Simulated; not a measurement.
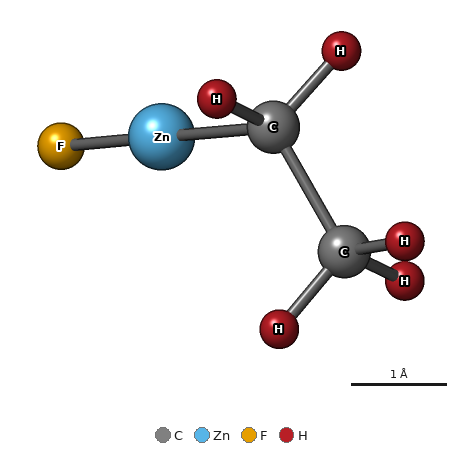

**Figure 1.** The input geometry (ball-and-stick view, seen at a tilt). Sticks mark near contacts.

Saddle-point search, with input and output: C2H5FZn (part 1 of 2)

The run: saddle-point search of C2H5FZn, SMILES C[CH2][Zn][F]. Method and program: HF/6-31G, RHF.

The run did not end well. The geometry was optimised with HF/6-31G.

### Input file
```yaml
crystal:
  periodic: [false, false, false]
  atoms:
    - {symbol: C, position_ang: [-0.348628, 1.092236, -0.034666]}
    - {symbol: C, position_ang: [-0.049194, -0.281181, 0.595432]}
    - {symbol: Zn, position_ang: [0.704690, -1.589351, -0.654709]}
    - {symbol: F, position_ang: [1.383416, -2.762328, -1.786481]}
    - {symbol: H, position_ang: [-1.066380, 1.016776, -0.844903]}
    - {symbol: H, position_ang: [-0.763579, 1.778849, 0.697576]}
    - {symbol: H, position_ang: [0.546388, 1.555805, -0.436409]}
    - {symbol: H, position_ang: [0.641449, -0.161002, 1.426393]}
    - {symbol: H, position_ang: [-0.959563, -0.696104, 1.020866]}
basis:
  gaussian:
    orbitals: 6-31G
hamiltonian:
  xc: hf
saddle:
  max_steps: 80
  final_atoms:
    - {symbol: C, position_ang: [0.832022, 0.068494, 1.778341]}
    - {symbol: C, position_ang: [-0.063517, -0.268466, 0.571336]}
    - {symbol: Zn, position_ang: [0.705850, -1.589786, -0.655479]}
    - {symbol: F, position_ang: [1.400979, -2.780413, -1.758232]}
    - {symbol: H, position_ang: [1.787214, 0.480172, 1.469554]}
    - {symbol: H, position_ang: [0.360776, 0.803004, 2.424931]}
    - {symbol: H, position_ang: [1.037314, -0.807093, 2.385320]}
    - {symbol: H, position_ang: [-1.023983, -0.639952, 0.919924]}
    - {symbol: H, position_ang: [-0.279576, 0.637757, 0.010917]}
```

Hardware: 1 thread of Intel Xeon @ 2.50GHz (Skylake/Cascade Lake), 189 GiB of memory available, shared host.

Launch command:
```bash
dft run run.yaml --threads 1 --pin off --max-ram 2610MiB --events-out events.jsonl --progress --plain --runs-dir runs
```

### The program's output
```
Functional definition: HF
  name "HF"
  exchange = exact_x
  correlation = 0
857 factors; integrals over basis functions are off by at most 1.6e-4 eV
mean field evaluation 1: about -53210.6132 eV, gradient 3.7e1 eV
mean field evaluation 2: about -53210.6164 eV, gradient 3.7e1 eV
mean field evaluation 4: about -53213.4006 eV, gradient 2.8e0 eV
mean field evaluation 8: about -53213.4318 eV, gradient 1.3e-1 eV
mean field -53213.43185728 eV, -1955.5575513955 hartree, gradient 2.1e-5 eV, S^2 0.000000; 0 other end points of the search recorded, 0 dependent functions left out
the calculation of the forces begins
reference -53213.43185728 eV, -1955.5575513955 hartree; 28, 28 occupied and 38, 38 virtual orbitals, 857 factors
857 factors; integrals over basis functions are off by at most 1.6e-4 eV
mean field evaluation 16: about -53213.4003 eV, gradient 2.8e0 eV
mean field -53213.43183759 eV, -1955.5575506720 hartree, gradient 2.1e-5 eV, S^2 0.000000; 0 other end points of the search recorded, 0 dependent functions left out
[... from here on the field's lines of each further geometry are left out, up to the last ...]
saddle end point (first): F+E_penalty+E_count = -53213.43185728 eV  max|allowed force component| = 6.832e-3 eV/Å  (29 SCF iters)
saddle end point (last): F+E_penalty+E_count = -53213.43183759 eV  max|allowed force component| = 8.592e-3 eV/Å  (29 SCF iters)
saddle step   1: F+E_penalty+E_count = -53213.41387452 eV  max|allowed force component| = 4.878e-1 eV/Å  curvature = -0.3000 eV/Å²  mode residual = 6.13e-1 eV/Å² (by the climb's estimate)  Δτ_max = 0.0000 Å  (0 rotations, 1 force calls, 29 SCF iters)  cluster: 3 rotations left out, max|force component along them| = 7.638e-8 eV/Å
saddle step   2: F+E_penalty+E_count = -53213.42317927 eV  max|allowed force component| = 2.863e-1 eV/Å  curvature = +2.1726 eV/Å²  mode residual = 5.75e0 eV/Å² (by the climb's estimate)  Δτ_max = 0.0608 Å  (0 rotations, 1 force calls, 24 SCF iters)  cluster: 3 rotations left out, max|force component along them| = 8.038e-8 eV/Å
saddle step   3: F+E_penalty+E_count = -53213.38550144 eV  max|allowed force component| = 7.029e-1 eV/Å  curvature = +4.1160 eV/Å²  mode residual = 1.46e1 eV/Å² (by the climb's estimate)  Δτ_max = 0.0420 Å  (0 rotations, 1 force calls, 23 SCF iters)  cluster: 3 rotations left out, max|force component along them| = 7.395e-8 eV/Å
saddle step   4: F+E_penalty+E_count = -53213.42129356 eV  max|allowed force component| = 4.373e-1 eV/Å  curvature = +1.5143 eV/Å²  mode residual = 7.18e0 eV/Å² (by the climb's estimate)  Δτ_max = 0.0414 Å  (0 rotations, 1 force calls, 24 SCF iters)  cluster: 3 rotations left out, max|force component along them| = 9.014e-8 eV/Å
saddle step   5: F+E_penalty+E_count = -53213.41898800 eV  max|allowed force component| = 5.591e-1 eV/Å  curvature = +3.2017 eV/Å²  mode residual = 1.25e1 eV/Å² (by the climb's estimate)  Δτ_max = 0.0252 Å  (0 rotations, 1 force calls, 24 SCF iters)  cluster: 3 rotations left out, max|force component along them| = 8.029e-8 eV/Å
saddle step   6: F+E_penalty+E_count = -53213.40650264 eV  max|allowed force component| = 8.974e-1 eV/Å  curvature = +1.3358 eV/Å²  mode residual = 7.02e0 eV/Å² (by the climb's estimate)  Δτ_max = 0.0298 Å  (0 rotations, 1 force calls, 23 SCF iters)  cluster: 3 rotations left out, max|force component along them| = 7.368e-8 eV/Å
saddle step   7: F+E_penalty+E_count = -53213.40434636 eV  max|allowed force component| = 1.004e0 eV/Å  curvature = +1.4440 eV/Å²  mode residual = 7.13e0 eV/Å² (by the climb's estimate)  Δτ_max = 0.0447 Å  (0 rotations, 1 force calls, 23 SCF iters)  cluster: 3 rotations left out, max|force component along them| = 7.302e-8 eV/Å
saddle step   8: F+E_penalty+E_count = -53213.37246071 eV  max|allowed force component| = 1.503e0 eV/Å  curvature = +1.3252 eV/Å²  mode residual = 6.74e0 eV/Å² (by the climb's estimate)  Δτ_max = 0.0670 Å  (0 rotations, 1 force calls, 24 SCF iters)  cluster: 3 rotations left out, max|force component along them| = 9.784e-8 eV/Å
saddle step   9: F+E_penalty+E_count = -53213.29973491 eV  max|allowed force component| = 2.191e0 eV/Å  curvature = -0.4088 eV/Å²  mode residual = 6.66e-17 eV/Å² (by the climb's estimate)  Δτ_max = 0.1005 Å  (0 rotations, 1 force calls, 23 SCF iters)  cluster: 3 rotations left out, max|force component along them| = 8.592e-8 eV/Å
saddle step  10: F+E_penalty+E_count = -53213.39935776 eV  max|allowed force component| = 9.349e-1 eV/Å  curvature = -0.3000 eV/Å²  mode residual = 5.22e-1 eV/Å² (by the climb's estimate)  Δτ_max = 0.0893 Å  (0 rotations, 1 force calls, 23 SCF iters)  cluster: 3 rotations left out, max|force component along them| = 8.510e-8 eV/Å
saddle step  11: F+E_penalty+E_count = -53213.41382446 eV  max|allowed force component| = 4.930e-1 eV/Å  curvature = +4.6745 eV/Å²  mode residual = 1.28e1 eV/Å² (by the climb's estimate)  Δτ_max = 0.0478 Å  (0 rotations, 1 force calls, 23 SCF iters)  cluster: 3 rotations left out, max|force component along them| = 3.232e-8 eV/Å
saddle step  12: F+E_penalty+E_count = -53213.42191255 eV  max|allowed force component| = 3.792e-1 eV/Å  curvature = +3.5684 eV/Å²  mode residual = 1.29e1 eV/Å² (by the climb's estimate)  Δτ_max = 0.0862 Å  (0 rotations, 1 force calls, 23 SCF iters)  cluster: 3 rotations left out, max|force component along them| = 3.747e-7 eV/Å
saddle step  70: F+E_penalty+E_count = -53213.40733300 eV  max|allowed force component| = 3.418e-1 eV/Å  curvature = +0.8110 eV/Å²  mode residual = 3.68e0 eV/Å² (by the climb's estimate)  Δτ_max = 0.0300 Å  (0 rotations, 1 force calls, 23 SCF iters)  cluster: 3 rotations left out, max|force component along them| = 1.878e-7 eV/Å
saddle step  71: F+E_penalty+E_count = -53213.41120586 eV  max|allowed force component| = 2.429e-1 eV/Å  curvature = +0.7204 eV/Å²  mode residual = 2.56e0 eV/Å² (by the climb's estimate)  Δτ_max = 0.0300 Å  (0 rotations, 1 force calls, 24 SCF iters)  cluster: 3 rotations left out, max|force component along them| = 1.724e-7 eV/Å
saddle step  72: F+E_penalty+E_count = -53213.40007539 eV  max|allowed force component| = 3.799e-1 eV/Å  curvature = -0.0021 eV/Å²  mode residual = 9.59e-3 eV/Å² (by the climb's estimate)  Δτ_max = 0.0300 Å  (0 rotations, 1 force calls, 23 SCF iters)  cluster: 3 rotations left out, max|force component along them| = 1.436e-7 eV/Å
saddle step  73: F+E_penalty+E_count = -53213.39594828 eV  max|allowed force component| = 3.270e-1 eV/Å  curvature = +0.5065 eV/Å²  mode residual = 2.68e0 eV/Å² (by the climb's estimate)  Δτ_max = 0.0300 Å  (0 rotations, 1 force calls, 23 SCF iters)  cluster: 3 rotations left out, max|force component along them| = 1.711e-7 eV/Å
saddle step  74: F+E_penalty+E_count = -53213.39643473 eV  max|allowed force component| = 3.320e-1 eV/Å  curvature = +0.9098 eV/Å²  mode residual = 5.12e0 eV/Å² (by the climb's estimate)  Δτ_max = 0.0300 Å  (0 rotations, 1 force calls, 23 SCF iters)  cluster: 3 rotations left out, max|force component along them| = 1.793e-7 eV/Å
saddle step  75: F+E_penalty+E_count = -53213.40402636 eV  max|allowed force component| = 3.182e-1 eV/Å  curvature = +1.4370 eV/Å²  mode residual = 7.21e0 eV/Å² (by the climb's estimate)  Δτ_max = 0.0300 Å  (0 rotations, 1 force calls, 23 SCF iters)  cluster: 3 rotations left out, max|force component along them| = 1.545e-7 eV/Å
saddle step  76: F+E_penalty+E_count = -53213.41003850 eV  max|allowed force component| = 2.976e-1 eV/Å  curvature = +1.8214 eV/Å²  mode residual = 8.15e0 eV/Å² (by the climb's estimate)  Δτ_max = 0.0300 Å  (0 rotations, 1 force calls, 24 SCF iters)  cluster: 3 rotations left out, max|force component along them| = 1.358e-7 eV/Å
saddle step  77: F+E_penalty+E_count = -53213.41873134 eV  max|allowed force component| = 2.267e-1 eV/Å  curvature = +1.7149 eV/Å²  mode residual = 7.84e0 eV/Å² (by the climb's estimate)  Δτ_max = 0.0450 Å  (0 rotations, 1 force calls, 23 SCF iters)  cluster: 3 rotations left out, max|force component along them| = 1.141e-7 eV/Å
saddle step  78: F+E_penalty+E_count = -53213.42445765 eV  max|allowed force component| = 2.261e-1 eV/Å  curvature = +1.2929 eV/Å²  mode residual = 6.24e0 eV/Å² (by the climb's estimate)  Δτ_max = 0.0675 Å  (0 rotations, 1 force calls, 24 SCF iters)  cluster: 3 rotations left out, max|force component along them| = 6.616e-8 eV/Å
the calculation of the forces begins
reference -53213.42334823 eV, -1955.5572386936 hartree; 28, 28 occupied and 38, 38 virtual orbitals, 857 factors
saddle step  79: F+E_penalty+E_count = -53213.42334823 eV  max|allowed force component| = 3.188e-1 eV/Å  curvature = +0.5125 eV/Å²  mode residual = 2.58e0 eV/Å² (by the climb's estimate)  Δτ_max = 0.0675 Å  (0 rotations, 1 force calls, 24 SCF iters)  cluster: 3 rotations left out, max|force component along them| = 7.833e-8 eV/Å
these checks for a lower state are left out or cut short: starts, cluster_reference, orbital_swaps, neighbouring_geometries, increment
857 factors; integrals over basis functions are off by at most 1.5e-4 eV
mean field -53213.42285627 eV, -1955.5572206146 hartree, gradient 1.1e-5 eV, S^2 0.000000; 0 other end points of the search recorded, 0 dependent functions left out
the calculation of the forces begins
reference -53213.42285627 eV, -1955.5572206146 hartree; 28, 28 occupied and 38, 38 virtual orbitals, 857 factors
saddle step  80: F+E_penalty+E_count = -53213.42285627 eV  max|allowed force component| = 2.891e-1 eV/Å  curvature = -0.5449 eV/Å²  mode residual = 2.00e0 eV/Å² (by the climb's estimate)  Δτ_max = 0.0677 Å  (0 rotations, 1 force calls, 23 SCF iters)  cluster: 3 rotations left out, max|force component along them| = 2.254e-7 eV/Å
saddle search: converged on a point 0.009 eV over the first end point and 0.009 eV over the last (a height may lie 1.4e-4 eV lower or 1.4e-4 eV higher, as its energies on support functions err as they are read and their second-order corrections leave open); that the paths down from it lead to those two is not shown, since the search did not follow them: a relaxation from the point displaced along its mode, and one against it, show where they lead (saddle.final_atoms)
Error: the saddle search did not converge after 80 steps: max|allowed force component| = 2.89e-1 eV/Å (threshold 5.0e-2). At the last step the curvature along the mode is -0.545 eV/Å² (by the climb's estimate, not read by a force call), negative, as on the way to a saddle point. To go on, set a larger `saddle.max_steps` (a set value also replaces the default of 250 for a search that goes on from a second negative curvature), or change `saddle.initial_path`, or search again from the last step's geometry and mode without `saddle.final_atoms` or `saddle.initial_path`. With `saddle.order_check` unset, a search from the last step can check the order less strictly than this one. `saddle.order_check: true` asks for the full check and warns where it cannot tell. Where this run's directory can be resumed (`checkpoint.write`), a resume goes on for up to `saddle.max_steps` more
F+E_penalty+E_count at the last step = -53213.42285627 eV
to start another search from the last step: its geometry and its mode (saddle.mode_guess, Cartesian, in the place of saddle.final_atoms and saddle.initial_path), with saddle.order_check: true (the message says why):
  atoms:
    - { symbol: C, position_ang: [0.58387956, 0.80239863, 0.75068253] }
```

The run behind this (9 atoms in its input) lasted 6.1 min of wall time on one thread of Intel Xeon at 2.5 GHz (Skylake/Cascade Lake). The machine was shared, so the time is rough. The program was a development build.
